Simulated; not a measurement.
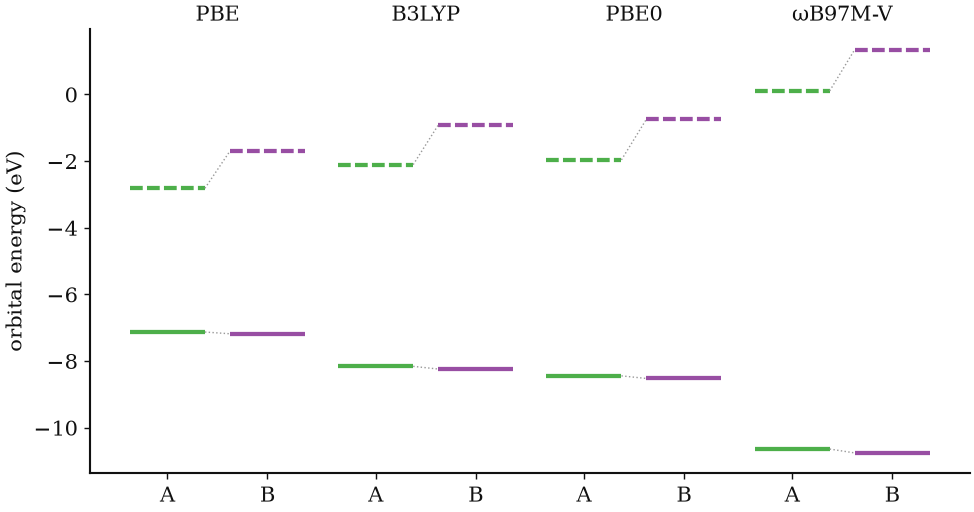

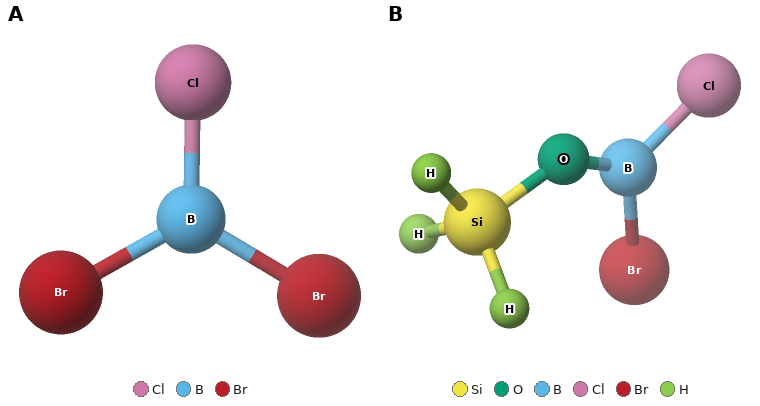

One change: A, BBr₂Cl (SMILES ClB(Br)Br), becomes B, BSiH₃OBrCl (SMILES [SiH3]OB(Cl)Br). Br on B is replaced by SiH₃O (bound through O). HOMO (solid) and LUMO (dashed) computed in def2-TZVPP at PBE0-D4/def2-TZVP geometries, both minima by their frequencies, gas phase. Empty levels above zero depend strongly on the basis.

**What does the change do to HOMO and LUMO?**

PBE: the HOMO falls by 0.05 eV, the LUMO rises by 1.12 eV, and the separation goes from 4.31 to 5.48 eV. B3LYP: the HOMO falls by 0.08 eV, the LUMO rises by 1.19 eV, and the separation goes from 6.05 to 7.32 eV. PBE0: the HOMO falls by 0.08 eV, the LUMO rises by 1.22 eV, and the separation goes from 6.48 to 7.78 eV. ωB97M-V: the HOMO falls by 0.12 eV, the LUMO rises by 1.24 eV, and the separation goes from 10.75 to 12.10 eV.

**Do the functionals agree on the effect?**

They agree on the direction for both levels; the HOMO shift lies between −0.12 and −0.05 eV and the LUMO shift between 1.12 and 1.24 eV, while the separations themselves differ by up to 6.6 eV between functionals.

Note: one conformer of each flexible molecule.
